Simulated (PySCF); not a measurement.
Single-point calculation, with input and output: C$_{6}$H$_{10}$

- system: C$_{6}$H$_{10}$ (cyclohexene), SMILES C1=CCCCC1
- method: M06-2X/6-31G*, RKS (PySCF 2.14.0)

A bond length was changed on purpose from its optimised value.

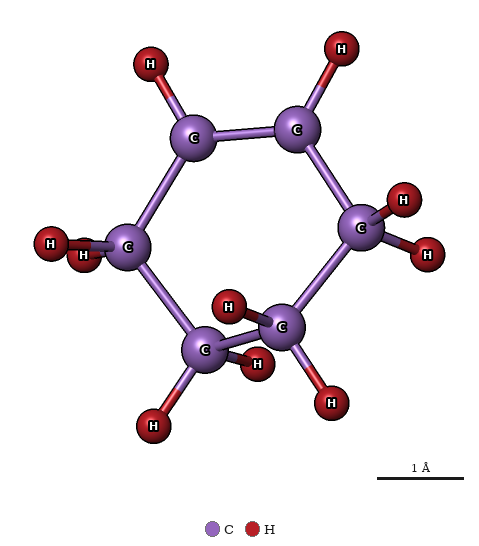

Fig. 1: The structure (ball-and-stick view, seen at a tilt). Bond lengths as drawn: C–C 1.32 to 1.53 Å and C–H 1.08 to 1.26 Å.

Input file (calc.py)
```python
from pyscf import gto, dft

mol = gto.M(
    atom=[
    ('C', (-0.527641, -0.379688, 1.454497)),
    ('C', (0.780409, -0.407078, 1.263377)),
    ('C', (1.425289, -0.207778, -0.074053)),
    ('C', (0.412999, -0.361368, -1.206023)),
    ('C', (-0.845591, 0.436962, -0.884123)),
    ('C', (-1.519591, -0.139638, 0.358227)),
    ('H', (-0.941521, -0.545488, 2.440187)),
    ('H', (1.453029, -0.572018, 2.094307)),
    ('H', (2.241829, -0.924238, -0.197043)),
    ('H', (1.936990, 0.943050, -0.110900)),
    ('H', (0.849829, -0.022378, -2.147543)),
    ('H', (0.149589, -1.415498, -1.316163)),
    ('H', (-1.537221, 0.416032, -1.728723)),
    ('H', (-0.571391, 1.477552, -0.697943)),
    ('H', (-2.008101, -1.088358, 0.109757)),
    ('H', (-2.300311, 0.537702, 0.714287)),
],
    charge=0,
    verbose=3,
    max_memory=1860,
    basis='6-31g*',
)

mf = dft.RKS(mol, xc='m06-2x')
mf.conv_tol = 1e-10
mf.grids.level = 5
mf.kernel()
if not mf.converged:
    mf = mf.newton().run(mf.mo_coeff, mf.mo_occ)

e_final = mf.e_tot
print('Final energy', e_final)
```

Hardware: 1 thread of Intel Xeon @ 2.70GHz, 189 GiB of memory available, shared host.

Launched with:
```bash
OMP_NUM_THREADS=1 python calc.py
```

What the program printed
```
converged SCF energy = -234.5110452228
Final energy -234.51104522279982
```

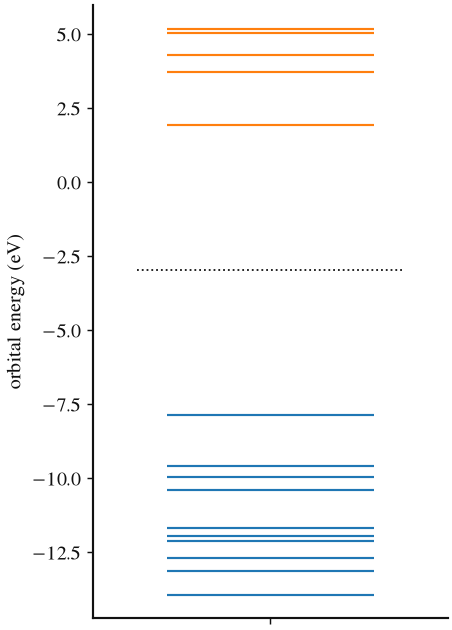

Fig. 2: Orbital energies near the frontier; the dotted line parts filled from empty levels, and levels within 0.02 eV of each other stand side by side. Highest filled −7.88 eV, lowest empty 1.94 eV, 9.82 eV apart.

Key numbers

```tsv
quantity	value
outcome	converged
total energy	−234.511045 hartree
basis functions	104
HOMO	−7.88 eV
LUMO	1.94 eV
dipole moment	0.25 D
wall time	87 s
peak memory	0.61 GiB
```
